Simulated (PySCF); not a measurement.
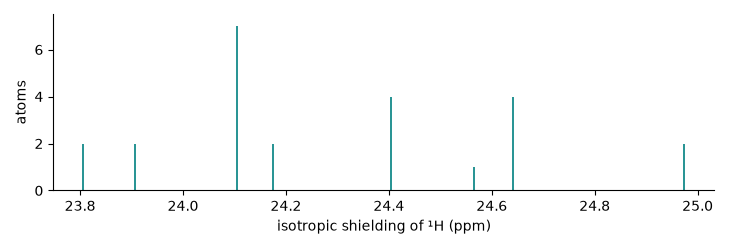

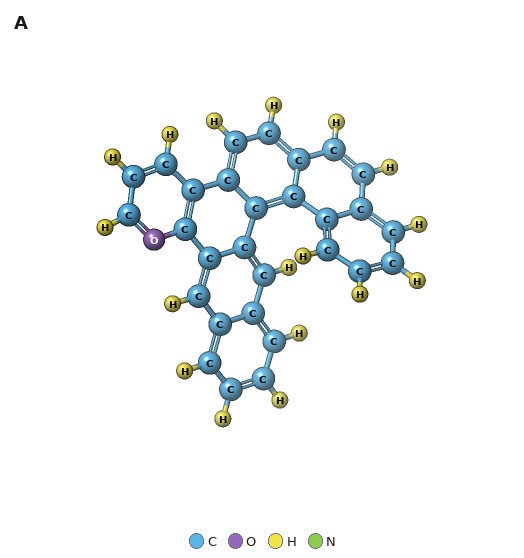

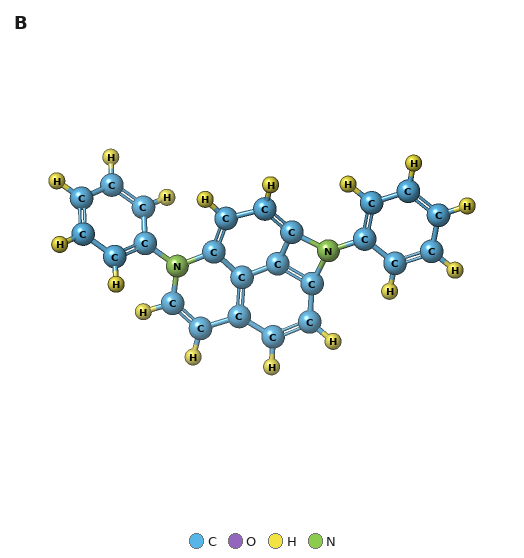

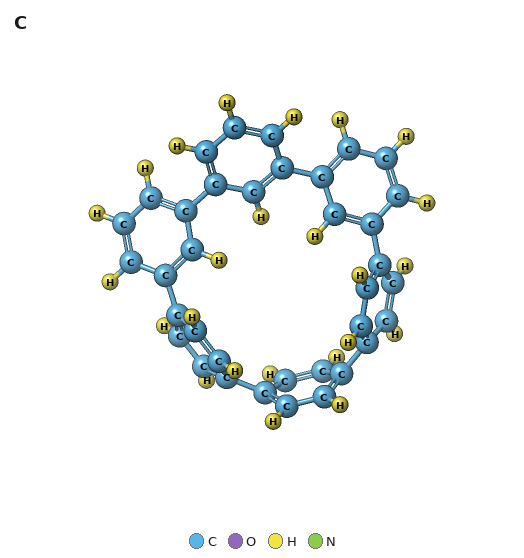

The sticks are computed shieldings of one of the molecules, for one fixed geometry (GFN2-xTB) without averaging over rotations. Low shielding means a high chemical shift. Method: GIAO KT3/pcSseg-1 NMR shielding, non-relativistic, IEF-PCM chloroform (PySCF 2.14.0).

**Match the spectrum to a structure.**

C, `c1cc2cc(c1)-c1cccc(c1)-c1cccc(c1)-c1ccc(cc1)-c1ccc(cc1)-c1ccc-2cc1`. Its 24 H atoms give lines at 23.81 (2 atoms), 23.91 (2 atoms), 24.10 (7 atoms), 24.17 (2 atoms), 24.40 (4 atoms), 24.56, 24.64 (4 atoms), 24.97 (2 atoms) ppm.

Run times: 3 timed runs behind this (KT3/pcSseg-1 NMR shielding; inputs of 42 to 60 atoms) took 39 to 84 s of wall time each, on 2 threads of various Arm Neoverse and Intel Xeon processors. The hosts were shared, so the times are rough.
